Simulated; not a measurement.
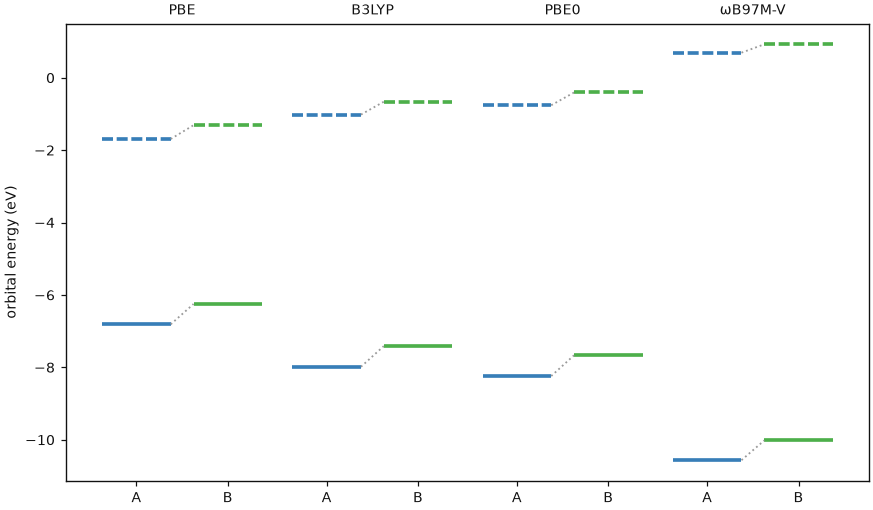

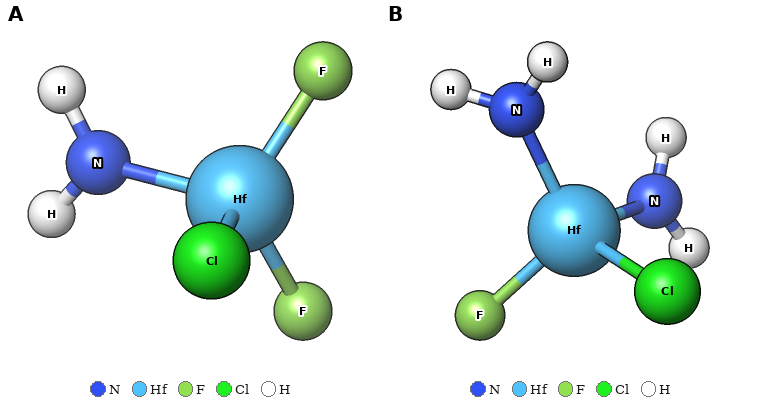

One change: A, HfNH₂ClF₂ (SMILES [NH2][Hf]([F])([F])[Cl]), becomes B, HfN₂H₄ClF (SMILES [NH2][Hf]([NH2])([F])[Cl]). F on Hf is replaced by NH₂. HOMO (solid) and LUMO (dashed) computed in def2-TZVPP at PBE0-D4/def2-TZVP geometries, both minima by their frequencies, gas phase. Empty levels above zero depend strongly on the basis.

Q: What does the change do to HOMO and LUMO?

A: PBE: the HOMO rises by 0.56 eV, the LUMO rises by 0.38 eV, and the separation goes from 5.12 to 4.94 eV. B3LYP: the HOMO rises by 0.57 eV, the LUMO rises by 0.36 eV, and the separation goes from 6.97 to 6.75 eV. PBE0: the HOMO rises by 0.57 eV, the LUMO rises by 0.35 eV, and the separation goes from 7.48 to 7.26 eV. ωB97M-V: the HOMO rises by 0.55 eV, the LUMO rises by 0.23 eV, and the separation goes from 11.26 to 10.94 eV.

Q: Do the functionals agree on the effect?

A: They agree on the direction for both levels; the HOMO shift lies between 0.55 and 0.57 eV and the LUMO shift between 0.23 and 0.38 eV, while the separations themselves differ by up to 6.1 eV between functionals.

Note: core potentials past krypton; spin-orbit coupling is left out, and with Hf it can shift these values.
